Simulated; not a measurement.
# B3Sb2P: properties of a relaxed candidate

The task, for B3Sb2P: see whether it has a gap, which orbitals make up the states near it and how charge is shared.

Computed with an electronic-structure code (DFT PBE, scalar-relativistic, plane waves, PAW, unless a step's input says otherwise).

### 1 The starting structure

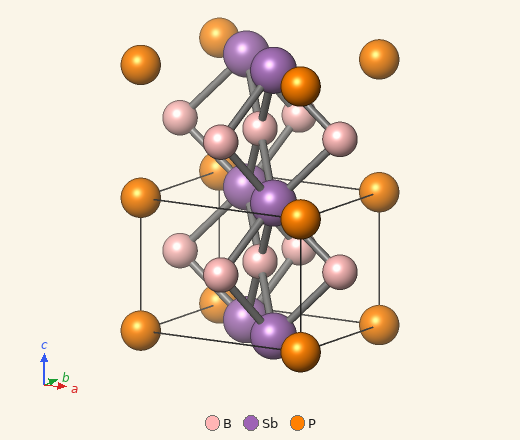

Start, viewed slightly off an axis; boron pink, antimony purple, phosphorus orange. 1×1×2 cells are drawn. Atoms on the faces are drawn again on the opposite ones.

Structure file:

```cif
data_structure
_symmetry_space_group_name_H-M 'P6/mmm'
_symmetry_Int_Tables_number 191
_cell_length_a 6.0064
_cell_length_b 6.0064
_cell_length_c 3.3062
_cell_angle_alpha 90.000
_cell_angle_beta 90.000
_cell_angle_gamma 120.000
_cell_volume 103.30
loop_
_atom_site_label
_atom_site_type_symbol
_atom_site_symmetry_multiplicity
_atom_site_Wyckoff_symbol
_atom_site_fract_x
_atom_site_fract_y
_atom_site_fract_z
_atom_site_occupancy
B1 B 3 g 0.50000 0.00000 0.50000 1
Sb1 Sb 2 c 0.33333 0.66667 0.00000 1
P1 P 1 a 0.00000 0.00000 0.00000 1
```

The cell was relaxed beforehand at this level, from a database cell with other species swapped in; it is a trial structure. At a tolerance of 0.05 Å it has space group P6/mmm (No. 191); it has 17.22 Å³/atom, an uncorrected energy of +1.69 eV/atom over the elements.

### 2 Static run: bands, density of states and charges

The input, input.yaml:

```yaml
crystal:
  lattice:
    - [6.0064275464, -3.1e-09, 0.0]
    - [-3.0032137705, 5.2017188427, 0.0]
    - [0.0, 0.0, 3.3062081756]
  atoms:
    - { symbol: B, position: [0.5, 0.0, 0.5] }
    - { symbol: B, position: [0.5, 0.5, 0.5] }
    - { symbol: B, position: [0.0, 0.5, 0.5] }
    - { symbol: Sb, position: [0.3333333333, 0.6666666667, 0.0] }
    - { symbol: Sb, position: [0.6666666667, 0.3333333333, 0.0] }
    - { symbol: P, position: [0.0, 0.0, 0.0] }
basis:
  ecutwfc: 420
kpoints:
  mp_grid: { grid: [6, 6, 12] }
  band_path:
    path:
      - [[0.0, 0.0, 0.0], [0.5, 0.0, 0.0], [0.33333333, 0.33333333, 0.0], [0.0, 0.0, 0.0], [0.0, 0.0, 0.5], [0.5, 0.0, 0.5], [0.33333333, 0.33333333, 0.5], [0.0, 0.0, 0.5]]
      - [[0.5, 0.0, 0.5], [0.5, 0.0, 0.0]]
      - [[0.33333333, 0.33333333, 0.5], [0.33333333, 0.33333333, 0.0]]
    npoints: 14
hamiltonian:
  xc: pbe
scf:
  occupations: { method: gaussian, width: 0.1 }
  n_extra_bands: 15
output:
  forces: true
  stress: true
  eigenvalues: true
  populations: true
  dos: { projected: true, de: 0.02, nscf_kmesh: { grid: [8, 8, 15] } }
  bader: true
  write_density: true
  write_potential: true
  elf: true
  volumetric_format: npy
```

Command:

```sh
$ dft run input.yaml --threads 1 --pin off --max-ram 2560MiB --backend cpu --events-out ev --progress --plain --runs-dir out
```

What it wrote:

```text
Warning: RAYON_NUM_THREADS=1 ignored (pool sized by the plan → 1); use --threads N
scf.n_extra_bands = 15 over 22 filled bands (N_el = 44.0): the run solves 37 bands
Engine: dft, x86_64-unknown-linux-gnu
Pseudopotentials: kind: paw
Pseudopotential: B, paw, valence charge 3, recommended cutoff 420 eV (normal), B.paw
Pseudopotential: Sb, paw, valence charge 15, recommended cutoff 420 eV (normal), Sb.paw
Pseudopotential: P, paw, valence charge 5, recommended cutoff 420 eV (normal), P.paw
Functional definition: PBE
  parameter kappa = 0.804
  parameter beta = 0.06672455060314922
  exchange = pbe_x(kappa = kappa, mu = beta*pi^2/3)
  correlation = pbe_c(beta = beta)
Crystal: 6 atoms, lattice volume = 103.298 Å³
Basis set: ecut = 420 eV, 2033 PW (Γ), exchange–correlation on 90×90×48 points (8 copies of the dense FFT grid, shifted against one another)
Bands: 37, of which v1, the nominal top of the filled ones, is band 22 counted from 1 (21 counted from 0)
Symmetry: 24 space group operations
Space group: P6/mmm (ITA 191), of the structure as read, at distance tolerance 4.7e-5 Å
k-points: 49 of 432
Non-local potential: B, projectors of the file, l = 0: 2, l = 1: 2, l = 2: 1
Non-local potential: Sb, projectors of the file, l = 0: 2, l = 1: 2, l = 2: 2, l = 3: 2
Non-local potential: P, projectors of the file, l = 0: 2, l = 1: 2, l = 2: 2
PAW form: soft (Blöchl's): semilocal exchange-correlation on the pseudo side does not see the compensation charge
PAW one-centre angular grid: B, 110 points (default); XC on 64 Gauss nodes
PAW one-centre angular grid: Sb, 590 points (default); XC on 64 Gauss nodes
PAW one-centre angular grid: P, 110 points (default); XC on 64 Gauss nodes
Initial density: superposition of atomic densities (neutral atoms: chi_scale 0, normalization atom), corrected by the library's trained network
Initial wavefunctions: pseudopotential atomic-orbital guess
Functional: x = pbe(κ = 0.804, μ = 0.2195149727645171), c = pbe(β = 0.06672455060314922)
SCF iter   1: F=—  HF=-14182.266316 eV  |F-HF|=—  |Δ(HF+E_count)|=         —  Δρ=6.50e-3  dr2=1.49e-1  ethr=1.77e-3  ⟨swp⟩=7.3  Hψ=9296  notcnv=0  defer=112
preconditioner: auto → Kerker (q_TF=auto, 2.367 Å⁻¹)  [metal: Δε(μ)=0.019 eV  Ē_g=10.648 eV  σ=0.100 eV  W_gap=0.11  n_scr=26 (ndim 8)  ℏωp=17.9 eV  f_vac=0.000  D(μ)=4.26/eV (n_scr^D=32)]
SCF iter   2: F=—  HF=-14182.254208 eV  |F-HF|=—  |Δ(HF+E_count)|=   1.21e-2  Δρ=3.88e-3  dr2=5.60e-2  ethr=3.38e-4  ⟨swp⟩=1.0  Hψ=2205  notcnv=0  defer=141
SCF iter   3: F=—  HF=-14182.246632 eV  |F-HF|=—  |Δ(HF+E_count)|=   7.58e-3  Δρ=7.71e-4  dr2=1.10e-3  ethr=1.27e-4  ⟨swp⟩=1.0  Hψ=1418  notcnv=0  defer=141
SCF iter   4: F=—  HF=-14182.246398 eV  |F-HF|=—  |Δ(HF+E_count)|=   2.34e-4  Δρ=3.78e-4  dr2=2.84e-4  ethr=2.50e-6  ⟨swp⟩=2.9  Hψ=2739  notcnv=0  defer=141
SCF iter   5: F=—  HF=-14182.246348 eV  |F-HF|=—  |Δ(HF+E_count)|=   5.01e-5  Δρ=1.10e-4  dr2=1.36e-5  ethr=6.46e-7  ⟨swp⟩=2.4  Hψ=2260  notcnv=0  defer=141
SCF iter   6: F=—  HF=-14182.246353 eV  |F-HF|=—  |Δ(HF+E_count)|=   4.90e-6  Δρ=3.29e-5  dr2=1.27e-6  ethr=3.08e-8  ⟨swp⟩=2.6  Hψ=2638  notcnv=0  defer=141
SCF iter   7: F=-14182.246354 eV  HF=-14182.246354 eV  |F-HF|=3.86e-9  |Δ(HF+E_count)|=   3.32e-7  Δρ=5.05e-6  dr2=2.79e-8  ethr=2.27e-10  ⟨swp⟩=14.0  Hψ=14158  notcnv=0
SCF 1 converged in 7 iterations: F = -14182.246354 eV  dr2 = 2.79e-8
NSCF: frozen V_eff on 129 k-points
NSCF: frozen V_eff on 80 k-points
SCF converged after 7 iterations
Free energy (F): -14182.246354 eV
Harris-Foulkes:  -14182.246354 eV  (|F-HF|=3.86e-9)
Internal energy: -14182.225792 eV  (E = F + TS)
E sigma→0 (E₀):  -14182.236073 eV
Entropy (-TS):   -0.020561 eV (-3.427 meV/atom)
Fermi energy:    8.819452 eV
--- Per-component energies (eV) ---
  E_band       = -317.333563
  E_kinetic    = 603.703998
  E_local      = -3776.357319  (includes V_loc(G=0)·N_el)
  E_nonlocal   = 804.848869
  E_hartree    = 1709.278970
  E_xc         = -425.565002
  E_vxc        = -355.991669  (∫ρ·V_xc dr)
  E_paw        = -9960.128671  (= ΣΔE_a)
  E_vpaw       = -1012.091289  (= ΣTr[D̂ρ^β])
  E_aug_tail   = -0.000004  (compensation charges beyond the density's cutoff)
  E_ewald      = -3138.006632
  E_smearing   = -0.020561  (= −TS)
  E_closure    = -0.000000  (closes the sum)
  Σ components = -14182.246354   (vs F -14182.246354, Δ=0.00e0)
--- Forces (eV/Å), atoms counted from 1 ---
  atom   1  B      0.00000000    -0.00000000     0.00000000
  atom   2  B      0.00000000    -0.00000000     0.00000000
  atom   3  B      0.00000000     0.00000000     0.00000000
  atom   4  Sb    -0.00000000     0.00000000     0.00000000
  atom   5  Sb     0.00000000    -0.00000000     0.00000000
  atom   6  P     -0.00000000     0.00000000     0.00000000
  max |Σ_I F_I| component: 4.63e-18 eV/Å
--- Stress (GPa, compression-positive) ---
        0.021950       0.000000       0.000000
       -0.000000       0.021950       0.000000
        0.000000       0.000000       0.043928
  P = ⅓ Tr σ = 0.0293 GPa (0.293 kbar)
--- Band table (eV; the first three rows and the last of 49) ---
  k-point 0: bands = ["-20.2923", "-20.2787", "-20.2787", "-20.2735", "-20.2552", "-20.2552", "-20.2410", "-20.2410", "-20.2241", "-20.2241", "-4.7035", "-1.7471", "-0.2382", "1.1140", "1.1140", "4.1922", "4.1922", "6.7898", "8.9141", "8.9141", "10.2578", "10.5784", "10.5784", "11.2151", "11.5936", "12.0243", "12.0614", "12.0614", "13.5510", "13.9588", "13.9588", "14.6276", "17.1816", "17.1816", "17.2934", "17.2934", "17.6473"]
  k-point 1: bands = ["-20.2858", "-20.2785", "-20.2785", "-20.2667", "-20.2549", "-20.2549", "-20.2434", "-20.2434", "-20.2266", "-20.2266", "-4.6135", "-1.6495", "-0.1817", "1.2021", "1.2021", "4.2874", "4.2874", "5.9808", "8.9853", "8.9853", "10.0182", "10.0182", "10.4199", "10.7051", "11.0736", "11.6431", "11.9673", "11.9673", "14.3770", "14.3770", "14.8320", "15.2607", "16.4164", "16.4164", "17.5562", "17.5562", "18.1472"]
  k-point 2: bands = ["-20.2780", "-20.2780", "-20.2679", "-20.2542", "-20.2542", "-20.2500", "-20.2500", "-20.2482", "-20.2332", "-20.2332", "-4.3438", "-1.3559", "-0.0199", "1.4648", "1.4648", "4.4767", "4.5707", "4.5707", "8.3818", "8.8638", "8.8638", "9.1814", "9.1814", "9.7642", "11.6515", "11.6515", "11.7836", "12.2411", "15.0911", "15.0911", "15.2271", "15.2271", "15.4699", "17.5828", "18.3127", "18.3127", "19.0097"]
  k-point 48: bands = ["-20.2871", "-20.2788", "-20.2688", "-20.2688", "-20.2656", "-20.2656", "-20.2587", "-20.2397", "-20.1812", "-20.1812", "-0.7060", "-0.7060", "0.2157", "0.3728", "0.3728", "3.7743", "4.2382", "6.5453", "6.8913", "6.8913", "6.9529", "6.9529", "9.6375", "9.6375", "10.3720", "10.4883", "10.6264", "10.6264", "11.2405", "13.9895", "14.8645", "14.8645", "16.2754", "16.2754", "19.7908", "19.7908", "19.9402"]
--- Löwdin populations: 6 sites ---
  site symbol       q [e]
     0      B      3.6100
     1      B      3.6100
     2      B      3.6100
     3     Sb     13.9118
     4     Sb     13.9118
     5      P      5.1409
  spilling = 0.004670 (of n_electrons = 44.000000)
--- Bader charges: 6 sites ---
  site symbol  charge [e]  shift [e]
     0      B     -0.3964     0.0008
     1      B     -0.3964     0.0008
     2      B     -0.3964     0.0008
     3     Sb      0.7306     0.0012
     4     Sb      0.7306     0.0012
     5      P     -0.2720     0.0000
  estimated error of the sums over rays = 4.2e-4 e
```

Run time: 2.3 min. Hardware: 1 thread of Intel Xeon at 2.50GHz (Skylake/Cascade Lake), shared host; peak memory 0.57 GiB.

Site by site:

| atom | Löwdin electrons | Bader charge (e) | Bader volume (Å³) |
| --- | --- | --- | --- |
| B1 | 3.61 | -0.40 | 13.1 |
| B2 | 3.61 | -0.40 | 13.1 |
| B3 | 3.61 | -0.40 | 13.1 |
| Sb4 | 13.91 | +0.73 | 18.5 |
| Sb5 | 13.91 | +0.73 | 18.5 |
| P6 | 5.14 | -0.27 | 26.9 |

The Löwdin counts miss 0.21 of the 44 electrons, which the atomic orbitals do not span, so they are no charges.

From bands.tsv, the levels nearest the Fermi level at the path's corners, in eV from the Fermi level:

```tsv
point	band 19	band 20	band 21	band 22	band 23	band 24	band 25	band 26
Γ	0.10	0.10	1.44	1.76	1.76	2.40	2.77	3.21
M	-1.28	-0.57	-0.38	-0.11	1.73	2.13	2.24	2.43
K	-0.85	-0.83	-0.83	-0.17	1.30	1.30	1.46	2.48
Γ	0.10	0.10	1.44	1.76	1.76	2.40	2.77	3.21
A	-4.51	-2.03	-1.72	-1.72	-1.10	-1.10	2.92	2.92
L	-2.25	-1.52	-0.71	-0.55	0.03	0.69	0.79	0.94
H	-1.93	-1.93	-1.87	-1.87	0.82	0.82	1.55	1.67
A	-4.51	-2.03	-1.72	-1.72	-1.10	-1.10	2.92	2.92
L	-2.25	-1.52	-0.71	-0.55	0.03	0.69	0.79	0.94
M	-1.28	-0.57	-0.38	-0.11	1.73	2.13	2.24	2.43
H	-1.93	-1.93	-1.87	-1.87	0.82	0.82	1.55	1.67
K	-0.85	-0.83	-0.83	-0.17	1.30	1.30	1.46	2.48
```

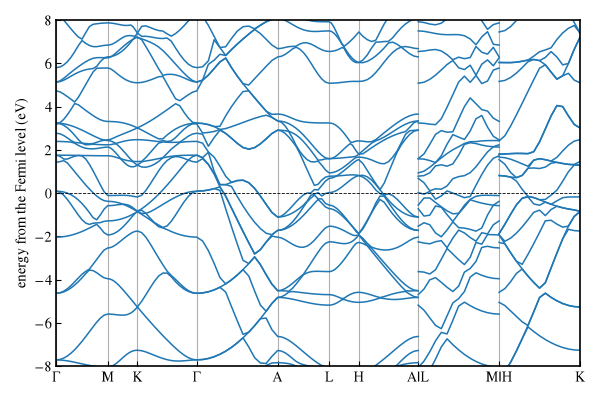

Bands along the path. Deeper bands lie below the window drawn.

Counts of states by energy window (eV from the Fermi level), total and by projection:

```csv
from,to,total,B 2s,B 2p,Sb 5s,Sb 5p,P 3p
-8,-7,1.82,0.60,0.21,0.11,0.70,0.03
-7,-6,1.31,0.40,0.26,0.10,0.47,0.02
-6,-5,1.67,0.46,0.43,0.14,0.54,0.04
-5,-4,1.69,0.37,0.56,0.13,0.49,0.10
-4,-3,2.30,0.37,0.90,0.11,0.65,0.21
-3,-2,2.37,0.31,0.92,0.10,0.57,0.43
-2,-1,2.97,0.36,1.01,0.10,0.52,0.92
-1,0,3.60,0.28,1.29,0.09,0.43,1.41
0,1,2.68,0.17,1.13,0.08,0.25,0.96
1,2,4.02,0.26,2.28,0.11,0.32,0.89
2,3,3.72,0.17,2.19,0.16,0.41,0.64
3,4,1.80,0.12,0.90,0.27,0.33,0.07
4,5,0.78,0.05,0.30,0.10,0.25,0.03
5,6,2.54,0.41,0.62,0.15,0.94,0.04
```

A further 26 or so states lie below the table's range.

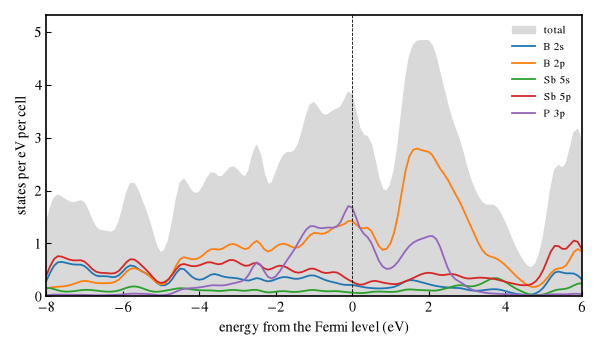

Total and projected density of states, smoothed over about 0.40 eV.

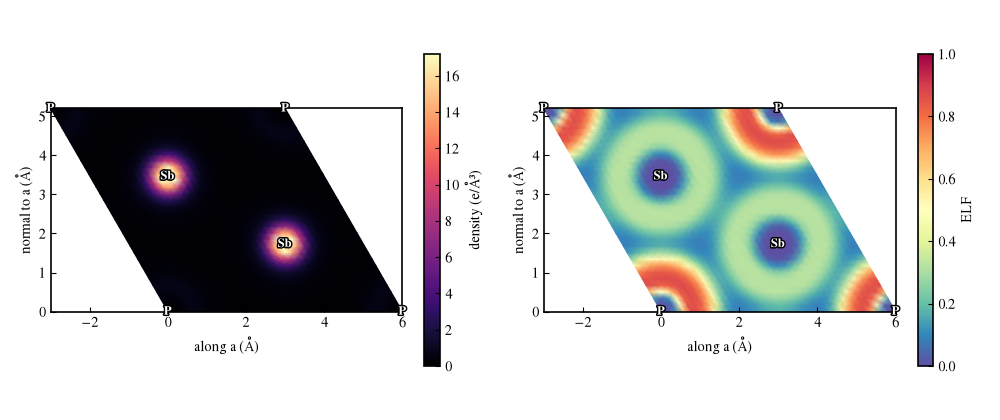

Density (left) and ELF (right) in a lattice plane of the grid's cell (edges 6.01 and 6.01 Å, at 0.000 of the third edge), which holds Sb and P. Only atoms in the plane are labelled; the density scale stops at 17.20 e/Å³. Both are smooth fields of the valence electrons: close to the nuclei they are not physical.

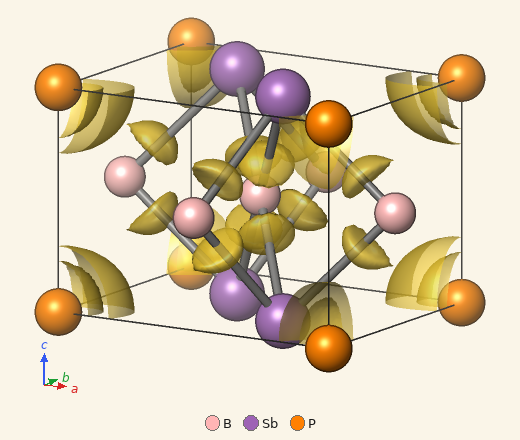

Surface of ELF = 0.79, drawn in one cell.

Maxima of ELF outside the ion cores: 0.87 in the shell around P, 0.8 Å from P; 0.85 in the shell around B, 0.7 Å from B.

### 3 A further run, with the input changed

The input, input.yaml:

```yaml
crystal:
  lattice:
    - [6.0064275464, -3.1e-09, 0.0]
    - [-3.0032137705, 5.2017188427, 0.0]
    - [0.0, 0.0, 3.3062081756]
  atoms:
    - { symbol: B, position: [0.5, 0.0, 0.5] }
    - { symbol: B, position: [0.5, 0.5, 0.5] }
    - { symbol: B, position: [0.0, 0.5, 0.5] }
    - { symbol: Sb, position: [0.3333333333, 0.6666666667, 0.0] }
    - { symbol: Sb, position: [0.6666666667, 0.3333333333, 0.0] }
    - { symbol: P, position: [0.0, 0.0, 0.0] }
basis:
  ecutwfc: 420
kpoints:
  mp_grid: { grid: [6, 6, 12] }
hamiltonian:
  xc: pbe
scf:
  occupations: { method: gaussian, width: 1.0 }
  max_iter: 100
output:
  forces: true
  eigenvalues: true
  stress: true
```

Command:

```sh
$ dft run input.yaml --threads 1 --pin off --max-ram 2560MiB --backend cpu --events-out ev --progress --plain --runs-dir out
```

What it wrote, cut to the lines that bear on the results:

```text
Warning: RAYON_NUM_THREADS=1 ignored (pool sized by the plan → 1); use --threads N
band count auto-derived: 31 (N_el = 44.0; filled up to band 22; 28 by the electrons, moments and atoms)
[...]
Pseudopotentials: kind: paw
Pseudopotential: B, paw, valence charge 3, recommended cutoff 420 eV (normal), B.paw
Pseudopotential: Sb, paw, valence charge 15, recommended cutoff 420 eV (normal), Sb.paw
Pseudopotential: P, paw, valence charge 5, recommended cutoff 420 eV (normal), P.paw
Functional definition: PBE
[...]
Crystal: 6 atoms, lattice volume = 103.298 Å³
Basis set: ecut = 420 eV, 2033 PW (Γ), exchange–correlation on 90×90×48 points (8 copies of the dense FFT grid, shifted against one another)
Bands: 31, of which v1, the nominal top of the filled ones, is band 22 counted from 1 (21 counted from 0)
Symmetry: 24 space group operations
[...]
SCF iter   7: F=-14183.088053 eV  HF=-14183.088053 eV  |F-HF|=7.24e-9  |Δ(HF+E_count)|=   2.56e-7  Δρ=4.58e-6  dr2=2.03e-8  ethr=2.27e-10  ⟨swp⟩=6.6  Hψ=8299  notcnv=0
[...]
SCF converged after 7 iterations
Free energy (F): -14183.088053 eV
[...]
E sigma→0 (E₀):  -14182.278891 eV
Entropy (-TS):   -1.618324 eV (-269.721 meV/atom)
Fermi energy:    8.923566 eV
[...]
--- Forces (eV/Å), atoms counted from 1 ---
  atom   1  B      0.00000000    -0.00000000     0.00000000
  atom   2  B      0.00000000     0.00000000     0.00000000
  atom   3  B     -0.00000000     0.00000000     0.00000000
  atom   4  Sb    -0.00000000     0.00000000     0.00000000
  atom   5  Sb     0.00000000    -0.00000000     0.00000000
  atom   6  P      0.00000000     0.00000000     0.00000000
[...]
--- Stress (GPa, compression-positive) ---
        0.811688      -0.000000       0.000000
        0.000000       0.811688       0.000000
        0.000000       0.000000       1.859023
  P = ⅓ Tr σ = 1.1608 GPa (11.608 kbar)
--- Band table (eV; the first three rows and the last of 49) ---
[...]
```

Run time: 17 s. Hardware: 1 thread of Intel Xeon at 2.50GHz (Skylake/Cascade Lake), shared host; peak memory 0.44 GiB.

### 4 A look at that input

The program finished normally. That alone doesn't make the input a sound one.

Look at the input: scf.occupations.width is 1.0. The width is far wider than usual, so occupations near the Fermi level are blurred and the entropy term grows.

To undo it: set scf.occupations.width to 0.1.

| run | ending | energy change | pressure (GPa) | gap (eV) | force (eV/Å) | cycles | time |
| --- | --- | --- | --- | --- | --- | --- | --- |
| step 2 | converged | 0 | 0.0 | 0.00 | 0.00 | 7 | 2.3 min |
| altered | converged | -7.1 meV/atom (σ→0) | 1.2 | 0.00 | 0.00 | 7 | 17 s |

Changing the smearing moves the energy by -7.1 meV/atom (σ→0 values), and the pressure goes from 0.0 to 1.2 GPa.

### 5 Results

| quantity | value |
| --- | --- |
| gap | none (metal) |
| states at the Fermi level | 4.87 per eV per cell |
| Bader charges | B -0.40, Sb +0.73, P -0.27 e |

In words: Bands cross the Fermi level: a metal at this level of theory. Of the projected weight within 0.25 eV of the Fermi level, the largest part is P 3p (45 %) and B 2p (39 %). Bader charges reach 0.7 e, so charge transfer in this metal is moderate. Spin-orbit coupling is left out, which matters for the bands of Sb.
